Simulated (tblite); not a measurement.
# Molecular dynamics, with input and output: C₈H₇Cl (part 1 of 2)

- system: C₈H₇Cl, SMILES CC#CC1=CCC(Cl)=C1
- method: GFN2-xTB Langevin dynamics, gas phase (tblite 0.8.0)

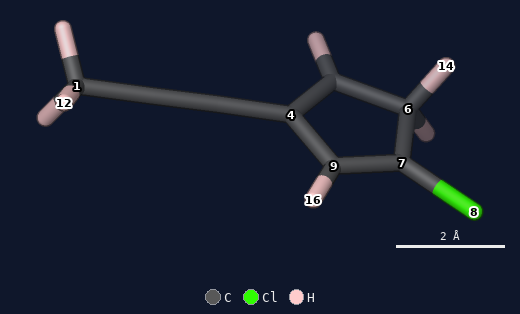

Figure 1. The input geometry (stick view, seen at a tilt; atoms are numbered from 1 in the order of the input).

## The input
```
{"job": {"kind": "md", "xc": "GFN2-xTB", "basis": "xTB", "temperature": 300, "steps": 2000, "every": 50}, "charge": 0, "multiplicity": 1}
C     -3.650540    -0.640391    -0.036248
C     -2.234451    -0.373997     0.062298
C     -1.057666    -0.138903     0.150293
C      0.326221     0.103390     0.241347
C      0.939571     1.225271     0.676194
C      2.419287     1.049202     0.606114
C      2.541292    -0.339783     0.065661
Cl     4.067005    -1.064985    -0.218176
C      1.333282    -0.879027    -0.141762
H     -4.176676    -0.177593     0.798641
H     -4.041379    -0.232302    -0.968548
H     -3.831506    -1.715027    -0.018553
H      0.466451     2.123647     1.025851
H      2.893038     1.144183     1.585646
H      2.891316     1.782696    -0.051226
H      1.107155    -1.857437    -0.521461
```

The first line tells a small driver script what to run in tblite; the rest is the geometry in Å.

Machine: 1 CPU thread, shared host.

Launch command:
```bash
OMP_NUM_THREADS=1 python <driver script> task.json out
```

## Log
```
t/fs     T/K      E/eV
    0.0   244.0   -684.70699
   25.0   141.7   -684.43408
   50.0   260.5   -684.50367
   75.0   167.9   -684.40513
  100.0   239.2   -684.26217
  125.0   238.2   -684.31833
  150.0   281.4   -684.35464
  175.0   266.4   -684.14171
  200.0   217.3   -684.15886
  225.0   329.6   -684.23578
  250.0   213.7   -684.02258
  275.0   267.0   -684.24283
  300.0   349.3   -684.47306
  325.0   229.3   -684.05935
  350.0   320.1   -684.32850
  375.0   227.0   -684.37407
  400.0   184.7   -684.28803
  425.0   219.4   -684.19722
  450.0   171.8   -684.29325
  475.0   268.2   -684.30567
  500.0   292.2   -684.10587
  525.0   258.6   -684.15763
  550.0   310.4   -684.23379
  575.0   231.6   -684.20335
  600.0   256.9   -684.21757
  625.0   306.2   -684.18081
  650.0   254.4   -684.13116
  675.0   307.1   -684.17099
  700.0   376.9   -684.19415
  725.0   328.7   -684.08186
  750.0   270.5   -683.97788
  775.0   436.3   -684.28379
  800.0   283.4   -684.14787
  825.0   342.7   -684.22456
  850.0   294.8   -684.25668
  875.0   343.6   -684.17574
  900.0   279.5   -683.73955
  925.0   460.7   -684.07944
  950.0   386.0   -683.85416
  975.0   387.7   -683.97648
 1000.0   320.2   -683.92599
```

## Trajectory as extended XYZ (Å, eV, eV/Å), 29 of the 41 frames kept, from step=0 to step=40
```
16
Properties=species:S:1:pos:R:3:forces:R:3 step=0 time_fs=0.0 energy=-684.70699 temperature=244.0
C    -3.6505   -0.6404   -0.0362    0.0050   0.0020  -0.0008
C    -2.2345   -0.3740    0.0623   -0.0003  -0.0025   0.0023
C    -1.0577   -0.1389    0.1503    0.0090   0.0033   0.0006
C     0.3262    0.1034    0.2413    0.0005   0.0039   0.0020
C     0.9396    1.2253    0.6762   -0.0048  -0.0065  -0.0002
C     2.4193    1.0492    0.6061   -0.0075   0.0051   0.0010
C     2.5413   -0.3398    0.0657   -0.0038  -0.0007  -0.0007
Cl    4.0670   -1.0650   -0.2182    0.0082  -0.0035  -0.0016
C     1.3333   -0.8790   -0.1418   -0.0071   0.0001  -0.0009
H    -4.1767   -0.1776    0.7986   -0.0022  -0.0012  -0.0006
H    -4.0414   -0.2323   -0.9685   -0.0023   0.0007  -0.0013
H    -3.8315   -1.7150   -0.0186   -0.0003   0.0002   0.0009
H     0.4665    2.1236    1.0259    0.0027  -0.0024  -0.0009
H     2.8930    1.1442    1.5856    0.0007   0.0044  -0.0005
H     2.8913    1.7827   -0.0512    0.0026  -0.0010   0.0017
H     1.1072   -1.8574   -0.5215   -0.0004  -0.0019  -0.0009
16
Properties=species:S:1:pos:R:3:forces:R:3 step=1 time_fs=25.0 energy=-684.43408 temperature=141.7
C    -3.6487   -0.7043    0.0346   -0.9079   0.6002  -1.0912
C    -2.2554   -0.3906    0.0366   -0.8791  -0.5781   0.2647
C    -1.1059   -0.1050    0.1584    2.0529   0.1894   0.1594
C     0.2967    0.0982    0.2350    0.2533   0.4104  -0.3508
C     0.9490    1.1923    0.7090    0.2633  -0.6074  -0.2905
C     2.4355    0.9725    0.5657   -0.9182   0.0126   0.3320
C     2.4699   -0.3599   -0.0710    3.2107   0.1521   0.5710
Cl    4.0798   -1.0775   -0.1794   -0.7155   0.0579  -0.3433
C     1.3014   -0.8755   -0.2767   -2.6151   0.0248   0.0056
H    -4.1483   -0.2641    0.8940   -0.0178   0.0068   0.0469
H    -4.0696   -0.2579   -0.8955   -0.0109  -0.1022   0.5336
H    -3.8853   -1.7595   -0.0262    0.3136  -0.2518   0.1930
H     0.5094    2.0559    1.1626   -0.0247   0.1141  -0.0095
H     2.9324    0.9349    1.5247    0.1129   0.0995   0.4051
H     2.9747    1.6805   -0.0388   -0.0166   0.5470  -0.2402
H     1.0185   -1.7765   -0.7468   -0.1009  -0.6754  -0.1859
16
Properties=species:S:1:pos:R:3:forces:R:3 step=3 time_fs=75.0 energy=-684.40513 temperature=167.9
C    -3.7898   -0.5457    0.2411   -0.0316  -1.1954   0.1357
C    -2.3520   -0.3813    0.2315    1.2942   0.6149  -0.5404
C    -1.1579   -0.2068    0.0433   -1.2435   0.0005   0.8894
C     0.2380    0.0349    0.2077   -1.4835  -0.4157  -0.6608
C     0.8077    1.1171    0.7546   -0.2115  -0.2138   0.3859
C     2.2600    0.9749    0.7245    1.8187   0.1694  -1.0193
C     2.4433   -0.3719   -0.0086   -0.8508   0.4263   0.8104
Cl    3.9635   -1.0947   -0.2855    0.0337   0.1264  -0.0375
C     1.2212   -0.8924   -0.2881    1.3168   0.8928   0.3432
H    -4.2919   -0.0146    1.0434    0.2226   0.2240   0.0460
H    -4.2734   -0.3377   -0.6975    0.0967   0.6293  -0.4873
H    -4.0035   -1.6154    0.3686    0.0826  -0.0285   0.3207
H     0.3118    1.9265    1.2197   -0.3183   0.5059   0.1982
H     2.7829    1.1048    1.7046   -0.4191  -0.4232  -0.7474
H     2.6927    1.7877    0.0578   -0.2695  -0.7432   0.6116
H     0.9841   -1.7770   -0.8134   -0.0374  -0.5697  -0.2483
16
Properties=species:S:1:pos:R:3:forces:R:3 step=4 time_fs=100.0 energy=-684.26217 temperature=239.2
C    -3.8076   -0.4122    0.2860   -0.8440  -0.8107   1.9781
C    -2.3867   -0.3563    0.1912   -1.3536   0.2985  -0.2074
C    -1.2041   -0.2514    0.1200    0.4321   0.3241   0.0160
C     0.1470    0.0158    0.1944    1.0267   0.1400   0.8620
C     0.7454    1.0677    0.8209   -1.4025   1.1906  -0.1866
C     2.2024    0.9614    0.7607    1.5447  -0.3304  -0.0850
C     2.3903   -0.3854    0.0591   -2.2190   0.7651   0.3191
Cl    3.8741   -1.0272   -0.3252    0.9477  -0.3911  -0.1189
C     1.1540   -0.9236   -0.1981    2.1871  -0.7915  -0.3410
H    -4.1747    0.2179    1.1479    0.3770  -0.2522  -1.0413
H    -4.3704   -0.2584   -0.5994   -0.1225   0.7495  -0.8819
H    -4.0904   -1.4331    0.5694    0.0837  -0.1864   0.1614
H     0.2219    1.9476    1.2603    0.5051  -0.9395  -0.4757
H     2.6091    0.8940    1.7919   -0.0725  -0.0445  -0.3924
H     2.7811    1.8116    0.2915   -0.7850  -0.8081   0.2508
H     1.0522   -1.9576   -0.5834   -0.3052   1.0866   0.1428
16
Properties=species:S:1:pos:R:3:forces:R:3 step=6 time_fs=150.0 energy=-684.35464 temperature=281.4
C    -3.9819   -0.4020    0.2101   -0.2763   0.3289  -1.4444
C    -2.5321   -0.2953    0.2065    1.0505  -0.3638   1.0396
C    -1.3403   -0.2443    0.4674   -1.3629  -0.2725  -0.6594
C     0.0657   -0.0953    0.5077   -0.6885   0.5566   0.3260
C     0.6625    1.0259    0.9949    1.0535  -1.6805  -0.2991
C     2.1438    0.8338    0.7972   -0.1482   0.2336  -0.3694
C     2.2284   -0.4721    0.0399    1.6761   0.7036   0.3232
Cl    3.8566   -0.9873   -0.5144   -1.4522   0.1602   0.4337
C     1.0353   -1.0462   -0.0220   -0.2154   0.2177  -0.0942
H    -4.4167    0.5297    0.5419   -0.0080   0.3987   0.3718
H    -4.3193   -0.4672   -0.8640    0.2409  -0.3708   0.8919
H    -4.4327   -1.2006    0.8098    0.5538  -0.0048  -0.2652
H     0.2128    1.8313    1.5102   -0.1991   0.4560   0.1084
H     2.7348    0.7448    1.7102   -0.1749   0.0538   0.1290
H     2.5450    1.6897    0.2565    0.1863  -0.0272  -0.1694
H     0.7999   -2.0113   -0.3898   -0.2357  -0.3895  -0.3228
16
Properties=species:S:1:pos:R:3:forces:R:3 step=7 time_fs=175.0 energy=-684.14171 temperature=266.4
C    -3.9645   -0.3763    0.0597   -0.1598   0.9975   0.2547
C    -2.5551   -0.2361    0.4791   -0.2793  -0.0712  -0.5219
C    -1.3463   -0.3446    0.5098   -0.0274   0.5466   0.4279
C     0.0726   -0.1571    0.6242   -1.3722   0.1149  -0.3527
C     0.7357    0.9168    1.0592    0.5511   1.3258  -0.1136
C     2.2108    0.8306    0.7449   -1.5230   0.6317  -0.6171
C     2.2366   -0.4869    0.0363    0.7069   0.9013   0.4286
Cl    3.7503   -0.9745   -0.5226    0.4322  -0.6615  -0.4183
C     1.0209   -1.0202   -0.0067   -0.3697  -2.0655  -1.0357
H    -4.6864    0.4886    0.1642    1.3847  -0.2977   0.2383
H    -3.9560   -0.5805   -1.0012   -0.0007  -0.3479  -0.2829
H    -4.4596   -1.1590    0.6064    0.0662  -0.6199   0.1390
H     0.3356    1.8570    1.3519   -0.3772   0.2212   0.5640
H     2.7496    0.9058    1.6590    0.7156  -0.3121   0.6744
H     2.5433    1.7177    0.1404   -0.3048  -0.8892   0.2180
H     0.6782   -1.9407   -0.5086    0.5574   0.5261   0.3974
16
Properties=species:S:1:pos:R:3:forces:R:3 step=9 time_fs=225.0 energy=-684.23578 temperature=329.6
C    -3.9055   -0.3700    0.1187   -2.1730  -1.3659  -0.2004
C    -2.5255   -0.5637    0.4145    0.2250   0.6055  -0.0352
C    -1.3775   -0.3244    0.7037   -0.2895  -0.0783  -0.5663
C    -0.0005   -0.0873    0.6550    0.3636  -1.4601  -0.2144
C     0.6396    0.9771    1.1301    2.4190   0.3084  -0.1086
C     2.1755    0.8134    0.8371   -1.6445   0.0304   0.1266
C     2.1613   -0.4572    0.0334    0.9578   0.1705   0.6481
Cl    3.6730   -1.1062   -0.5644   -0.6531   0.1916   0.1707
C     0.9595   -1.0280    0.0153   -0.0559   0.8661   0.2185
H    -4.1634    0.6444   -0.1082    0.2501   0.8574   0.2806
H    -4.2949   -0.8964   -0.7838    0.7798  -0.1825   0.3782
H    -4.5961   -0.7279    0.9249    0.6921   0.3085  -0.2643
H     0.2184    1.8588    1.5652    0.0318   0.0114   0.1770
H     2.7815    0.7097    1.7559   -0.3805   0.0582  -0.3945
H     2.5567    1.6487    0.2608    0.0672   0.1859   0.0009
H     0.7801   -1.9598   -0.4476   -0.5897  -0.5069  -0.2169
16
Properties=species:S:1:pos:R:3:forces:R:3 step=10 time_fs=250.0 energy=-684.02258 temperature=213.7
C    -4.0063   -0.4309    0.2870   -1.1934  -1.3812  -1.9285
C    -2.5752   -0.5133    0.3463    0.6944   0.3421   0.6022
C    -1.3877   -0.3497    0.5300   -1.7454   0.1822   0.4965
C    -0.0442   -0.0922    0.7324    1.9059   0.6751  -0.6752
C     0.6568    0.9842    1.1848    0.3116   0.7242   0.3143
C     2.1573    0.8395    0.8539   -1.7824  -1.3469   0.9686
C     2.1195   -0.4297   -0.0159    0.6327   1.4374   1.1153
Cl    3.5351   -1.1450   -0.5664    0.6659  -0.2507  -0.4238
C     0.9190   -0.9671    0.0555   -1.8742  -1.4959  -0.4296
H    -4.2945    0.4827   -0.2179    0.0335   0.5800   0.3024
H    -4.4752   -1.2032   -0.4307    0.8626   0.5154   1.0404
H    -4.5231   -0.5438    1.2336    0.2846   0.1127   0.1659
H     0.3275    1.8868    1.7549    0.0854  -1.1147  -0.6914
H     2.6138    0.5036    1.8124    0.1033   0.3072  -0.4756
H     2.6027    1.7790    0.5701    0.1829  -0.1356  -0.5011
H     0.5110   -1.9291   -0.3285    0.8326   0.8487   0.1196
16
Properties=species:S:1:pos:R:3:forces:R:3 step=11 time_fs=275.0 energy=-684.24283 temperature=267.0
C    -4.0263   -0.5357    0.3959   -0.6839  -0.0557  -1.1542
C    -2.5835   -0.4574    0.4590    0.0256   0.3218   0.3603
C    -1.4072   -0.2181    0.6188   -2.2634  -0.4935  -0.4667
C    -0.0483   -0.0511    0.5813    1.1144   0.8391   1.3618
C     0.6124    0.9326    1.2633    1.1002  -1.1954  -1.3720
C     2.0817    0.8045    0.9311   -0.7124  -0.7475  -0.9864
C     2.1507   -0.5359    0.1794   -2.9543   0.9881   0.3154
Cl    3.4231   -1.1850   -0.6326    1.6653  -0.4664  -0.4088
C     0.8656   -0.9562   -0.0503    1.0510   0.6895   0.1981
H    -4.4462    0.3131   -0.1792    0.3809   0.0989   0.5458
H    -4.3618   -1.3758   -0.2320    0.3727  -0.2353   0.3568
H    -4.5420   -0.6088    1.3515    0.3330   0.0873   0.0909
H     0.2430    1.7576    1.7953   -0.4619   0.5254   0.4684
H     2.7240    0.9047    1.7725    0.5859   0.0359   0.5257
H     2.2947    1.5790    0.1820    0.2629  -0.0204   0.2308
H     0.5076   -1.7556   -0.6585    0.1839  -0.3719  -0.0660
16
Properties=species:S:1:pos:R:3:forces:R:3 step=13 time_fs=325.0 energy=-684.05935 temperature=229.3
C    -4.2199   -0.6777    0.4940    0.1975  -0.6717   0.5856
C    -2.8270   -0.2913    0.6674   -2.5473  -0.8837  -0.6131
C    -1.6662   -0.0628    0.6620    3.0311   0.7949   0.4837
C    -0.2450    0.1107    0.7403   -1.7095  -2.0181  -1.1901
C     0.5727    0.9141    1.3870    0.7092   2.4306   1.2740
C     1.9568    0.5639    1.0543    2.2524   0.6429   0.6636
C     1.8436   -0.4875    0.0667    0.4662  -1.6946  -0.6674
Cl    3.4163   -1.2029   -0.5185   -1.7478   0.4585   0.3010
C     0.5557   -0.8775   -0.0117    1.0597   0.3577  -0.9920
H    -4.8008    0.1531    0.1598   -0.3242   0.5805  -0.4163
H    -4.3773   -1.5423   -0.1920    0.4123   0.6466   0.4538
H    -4.6070   -0.9432    1.4862    0.0039  -0.1437  -0.1626
H     0.4108    1.8001    2.0306   -0.3349  -0.8786  -0.5328
H     2.4438    0.0443    1.9113   -0.0872   0.6507  -0.0513
H     2.6831    1.3390    0.6889   -0.8576  -0.2032   0.6456
H     0.2385   -1.6394   -0.6963   -0.5239  -0.0687   0.2182
16
Properties=species:S:1:pos:R:3:forces:R:3 step=14 time_fs=350.0 energy=-684.32850 temperature=320.1
C    -4.3064   -0.6309    0.6418    0.0942  -0.3644  -0.2196
C    -2.9030   -0.1846    0.6742   -1.2126  -0.4016  -0.1127
C    -1.7307    0.0685    0.7881    0.2279  -0.7407  -0.5709
C    -0.3215    0.0405    0.7233    0.5465  -0.5345  -0.3971
C     0.4951    0.7875    1.4665    0.2251   0.1921   0.0023
C     1.9083    0.5097    1.1963    1.0235  -0.6814   0.3916
C     1.8384   -0.5450    0.1141   -0.6063   0.6812   1.1434
Cl    3.2944   -1.2038   -0.4162    0.3060  -0.4387  -0.4929
C     0.5543   -0.8520   -0.0873   -1.1612  -0.4735  -0.4973
H    -5.0676    0.1123    0.3674    0.6152   0.1255  -0.1270
H    -4.4068   -1.4894   -0.0823    0.2278   0.7927   0.6911
H    -4.6041   -0.9762    1.6393    0.2259  -0.1026  -0.1384
H     0.1820    1.5122    2.1438   -0.3431   1.0057   0.9470
H     2.4285    0.0552    2.0940   -0.4423   0.5244  -0.7623
H     2.4798    1.3894    0.8997    0.0135   0.0109   0.0446
H     0.1377   -1.6417   -0.7124    0.2598   0.4049   0.0984
16
Properties=species:S:1:pos:R:3:forces:R:3 step=16 time_fs=400.0 energy=-684.28803 temperature=184.7
C    -4.3699   -0.4936    0.8353    1.0833   0.0958   1.2871
C    -2.9179   -0.3871    0.8186    0.7532   0.3116  -0.2176
C    -1.7217   -0.2221    0.6601   -3.0491   0.2358   0.6114
C    -0.3910    0.0573    0.7880    2.3456  -0.7955  -0.0846
C     0.3189    0.7134    1.7527    0.2078   0.5717  -0.9385
C     1.7999    0.4714    1.4919   -0.4627   0.4392  -0.0850
C     1.7916   -0.5164    0.3733   -0.4982   0.1448  -0.4257
Cl    3.1407   -1.3603   -0.2610    0.2860   0.2443   0.1544
C     0.5433   -0.7234   -0.0656   -0.2335   0.0550  -0.0043
H    -4.7838    0.4764    0.6750   -0.3512   0.6759  -0.1579
H    -4.6834   -1.1642    0.1019   -0.5894  -1.0204  -1.3199
H    -4.7237   -0.8716    1.7995    0.1758   0.0977   0.0216
H    -0.0565    1.5030    2.4254    0.3190  -0.8915  -0.3913
H     2.2641    0.0283    2.3410    0.3846  -0.3488   0.9179
H     2.3757    1.3916    1.2881   -0.3337  -0.2882  -0.1344
H     0.2730   -1.3703   -0.9138   -0.0376   0.4725   0.7668
16
Properties=species:S:1:pos:R:3:forces:R:3 step=17 time_fs=425.0 energy=-684.19722 temperature=219.4
C    -4.4255   -0.5323    0.7525    0.6563  -0.3132   0.6770
C    -2.9631   -0.4124    0.7421   -1.7352   0.3296  -0.0568
C    -1.8258   -0.0491    0.8518    0.3900  -0.6076  -0.4592
C    -0.4318   -0.0534    0.8632    0.9023   0.3162  -0.3450
C     0.2831    0.7009    1.7251    1.7010  -1.6816  -1.0550
C     1.7402    0.3524    1.5659    0.9397   1.0676   2.0852
C     1.7499   -0.4738    0.4024   -0.9609  -2.1457  -1.8914
Cl    3.0971   -1.3417   -0.1831    0.6260   0.1633  -0.1342
C     0.5062   -0.8001   -0.0145   -0.8833   0.7516   0.1509
H    -4.9233    0.4483    0.7760    0.2534  -0.3914  -0.1565
H    -4.7350   -1.1382   -0.0947   -0.1397   0.1814  -0.0959
H    -4.6796   -1.0861    1.6762   -0.1003   0.2714  -0.3553
H    -0.0293    1.1703    2.5739   -0.9070   1.3503   1.5860
H     2.1155   -0.2785    2.4389   -0.4897   0.7778  -0.6508
H     2.4528    1.2095    1.5093   -0.5809  -0.3747   0.0681
H     0.1815   -1.4087   -0.8645    0.3284   0.3051   0.6329
16
Properties=species:S:1:pos:R:3:forces:R:3 step=19 time_fs=475.0 energy=-684.30567 temperature=268.2
C    -4.4720   -0.7476    0.5516    1.6968   0.8865  -1.8248
C    -3.0730   -0.2858    0.6645    0.2200  -0.4165   0.3939
C    -1.8890   -0.0828    0.8187    0.2598  -0.2121   0.0897
C    -0.4636   -0.0293    0.9790   -0.2797  -0.3847  -0.6554
C     0.2888    0.5793    1.9017    0.6195   1.1251   0.7645
C     1.7634    0.2438    1.7249   -1.5530  -0.8286   0.8580
C     1.6845   -0.7142    0.5855    0.5054   0.1662  -0.3201
Cl    3.1523   -1.2669   -0.1126   -0.0373  -0.2600  -0.0699
C     0.4510   -0.7961    0.0965   -1.9139  -0.5452  -0.6248
H    -5.1257    0.0907    0.7201   -0.3857   0.0988   0.0325
H    -4.5384   -1.1017   -0.5141   -0.3862   0.1987   0.9582
H    -4.6369   -1.5431    1.2298   -0.2347  -0.6503   0.5668
H    -0.0544    1.2541    2.6918    0.1605  -0.4219  -0.3799
H     2.1331   -0.1406    2.6908   -0.0559  -0.3025  -0.3923
H     2.4429    1.0177    1.4754    0.2804   1.0923  -0.2697
H    -0.0321   -1.3417   -0.7542    1.1041   0.4540   0.8733
16
Properties=species:S:1:pos:R:3:forces:R:3 step=20 time_fs=500.0 energy=-684.10587 temperature=292.2
C    -4.3720   -0.6831    0.5041   -0.5723   1.9380   0.2476
C    -3.0100   -0.3394    0.7327    1.7885  -0.0127  -0.0578
C    -1.8326   -0.0479    0.7527   -1.6038  -0.8320  -0.0275
C    -0.4713   -0.1044    0.9549    2.4334  -0.3651   0.2184
C     0.2256    0.5580    1.9353   -0.1034  -1.6107  -1.9368
C     1.6625    0.2122    1.8523   -0.3034   0.0611  -0.9301
C     1.7165   -0.6383    0.6383   -1.2459  -1.0734  -0.6977
Cl    3.1155   -1.2266   -0.1082    0.8654  -0.1385   0.0852
C     0.4985   -0.9811    0.1476   -0.2524   2.8099   2.3267
H    -4.9492    0.1345    1.0275   -0.0517  -1.1862  -0.3671
H    -4.5194   -0.5569   -0.5616   -0.4431  -0.2670  -0.2616
H    -4.5766   -1.6836    0.8354   -0.3033  -0.1701   0.1865
H    -0.1748    1.2054    2.6350   -0.5902   0.9364   1.0130
H     2.0566   -0.2631    2.7074    0.1671  -1.0227   1.1314
H     2.3074    1.0473    1.7708    0.5614   1.2946  -0.3900
H     0.2906   -1.5829   -0.6864   -0.3464  -0.3616  -0.5403
```

Time and hardware: the tblite run behind this (16 atoms in its input) took 50 s (wall time) on one thread of Intel Xeon at 2.5 GHz, with a peak memory of 0.18 GiB. The machine was shared with other jobs.
